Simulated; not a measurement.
## Electronic structure of C2H8AlNO in real space

The calculation's input:

```
crystal:
  periodic: [false, false, false]
  atoms:
    - { symbol: "N", position_ang: [-0.8625, 2.1347, 1.0843] }
    - { symbol: C, position_ang: [-1.1127, 0.9562, 0.3006] }
    - { symbol: Al, position_ang: [0.5691, -0.0613, 0.1649] }
    - { symbol: C, position_ang: [0.7354, -1.7718, -0.8407] }
    - { symbol: O, position_ang: [1.5665, -1.6962, -1.92] }
    - { symbol: H, position_ang: [-0.66981, 2.95664, 0.34894] }
    - { symbol: H, position_ang: [0.00328, 2.05616, 1.62681] }
    - { symbol: H, position_ang: [-1.8479, 0.3396, 0.7708] }
    - { symbol: H, position_ang: [-1.426, 1.233, -0.6882] }
    - { symbol: H, position_ang: [1.9218, 0.4946, 0.9116] }
    - { symbol: H, position_ang: [0.9306, -2.616, -0.1344] }
    - { symbol: H, position_ang: [-0.3342, -1.9723, -1.2227] }
    - { symbol: H, position_ang: [2.424, -1.7306, -1.5238] }
basis:
  gaussian: { orbitals: def2-mTZVP }
hamiltonian:
  xc: pbe
relax:
  f_tol: 0.015
  max_steps: 40
output:
  orbitals: {}
```

Command:

```sh
dft run input.yaml --threads 2 --pin off --max-ram 3072MiB --backend cpu --events-out ev --progress --plain --runs-dir out
```

The fields are those of the relaxed geometry.

Method: RKS PBE/def2-mTZVP.

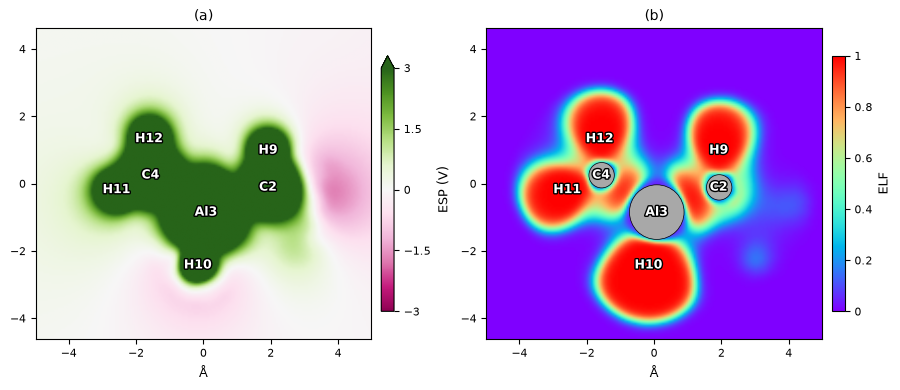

Figure 1. (a) electrostatic potential; (b) ELF on the plane of atoms C2, Al3 and C4. Grey discs cover the atomic cores in the ELF map.

**What do the fields say about this system?**

The section cuts through C, Al and H sites.
C–Al (1.97 Å): the ELF peaks at about 0.90 in the valence shell of C, 0.7 Å from its nucleus, and is about 0.75 at the midpoint.
C–H (1.10 Å): the ELF climbs to about 1 towards the hydrogen, as it does in any bond to H; a covalent bond by its length.
In this plane, outside the dense part of the molecule, the potential is most negative (−1.7 V) near N1, which lies off the plane.

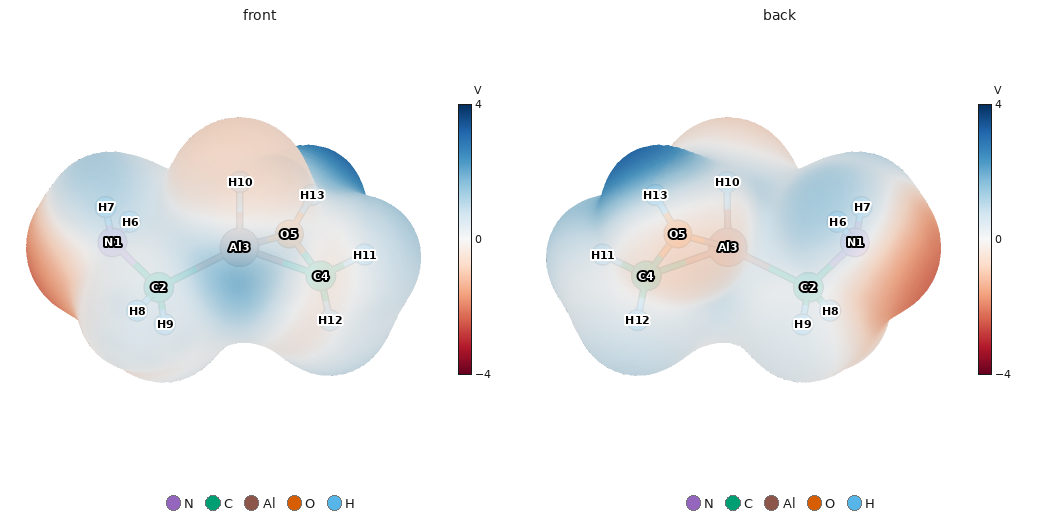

Figure 2. The electrostatic potential painted on the density surface at 0.002 e/bohr³, seen from the front and from behind; the colour scale runs from red (negative) to blue (positive).

**Describe the electrostatic potential map.**

The most negative region (about −2.1 V) lies over N1, the most positive (about +3.0 V) over H13. N1 is a likely acceptor of a hydrogen bond.

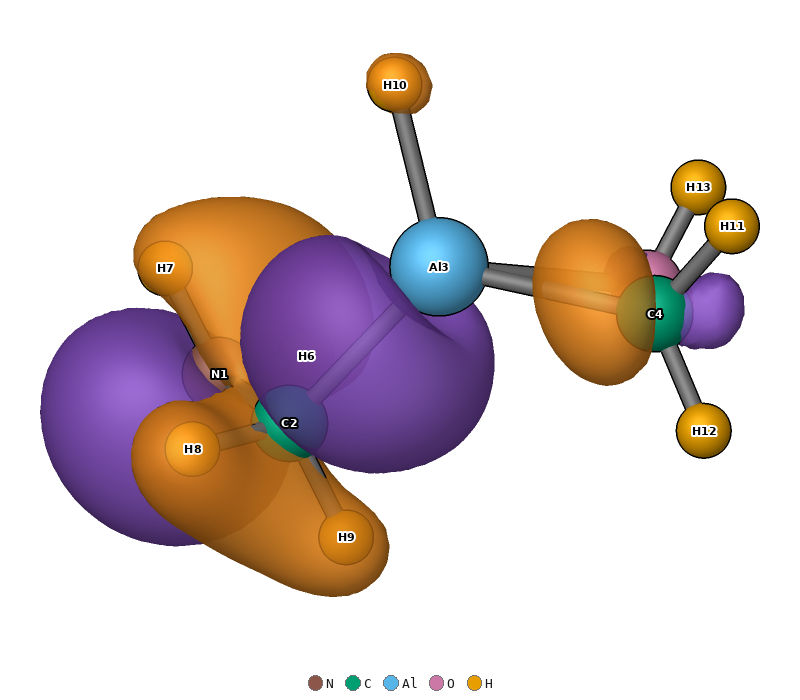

Figure 3. One frontier orbital at ±0.1 Å⁻³ᐟ² (orange and purple are the two phases), seen at a tilt.

**Which orbital is it: HOMO or LUMO?**

The HOMO, at −4.49 eV. It lies mainly on N1 (about 50 %), C2 (about 20 %) and Al3 (about 10 %).

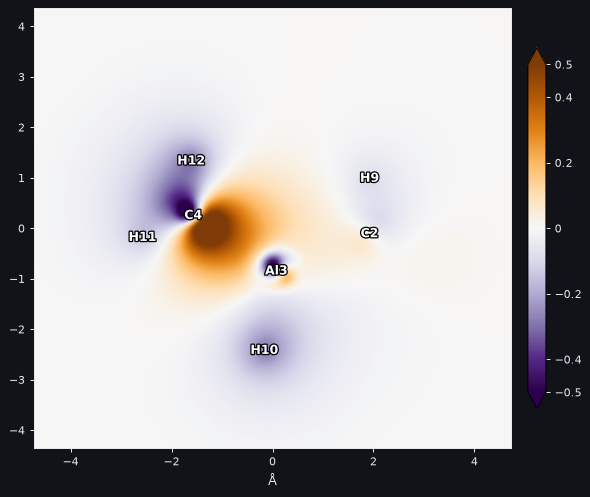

Figure 4. The HOMO−1 on the plane of atoms C2, Al3 and C4 (values in Å⁻³ᐟ²; the overall sign is arbitrary).

**What is the character of this orbital?**

Its weight (Hirshfeld) is mainly on C4 (about 40 %), Al3 (about 20 %), O5 (about 20 %) and H10 (about 5 %). Its energy is −6.12 eV.

Cost: the PBE/def2-mTZVP relaxation behind this (13 atoms in its input) needed 67 s (wall time) on 2 threads of Arm Neoverse V2, with a peak memory of 0.17 GiB. The host was shared with other jobs. The program was a development build.
